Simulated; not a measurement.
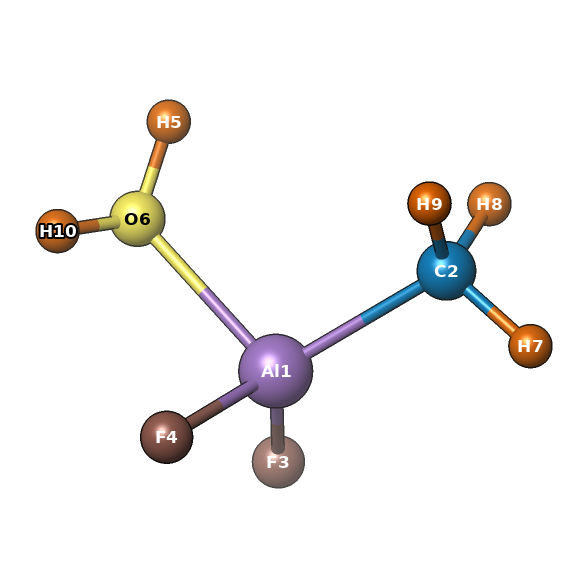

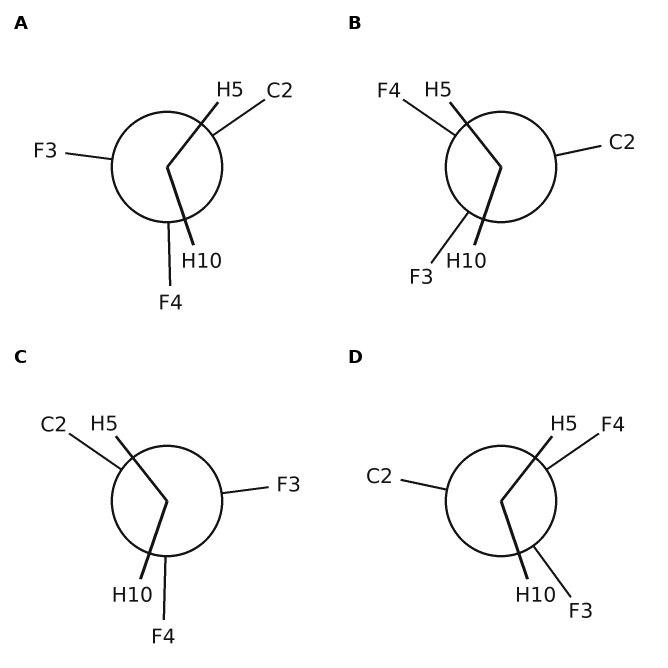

Atoms fade into the background with distance from the viewer. Bonds that would overlap in a projection are set slightly apart. Computed geometry: PBE0-D4/def2-TZVP optimisation.

Question: Which Newman projection shows the view along O6–Al1, with O6 in front?

Answer: A. The torsion angle H5–O6–Al1–F3 is −120°, anticlinal.

Run time: the PBE0-D4/def2-TZVP run behind this (10 atoms in its input) took 3 min on 4 threads of Intel Xeon at 2.5 GHz. The host was shared, and the program was a development build.
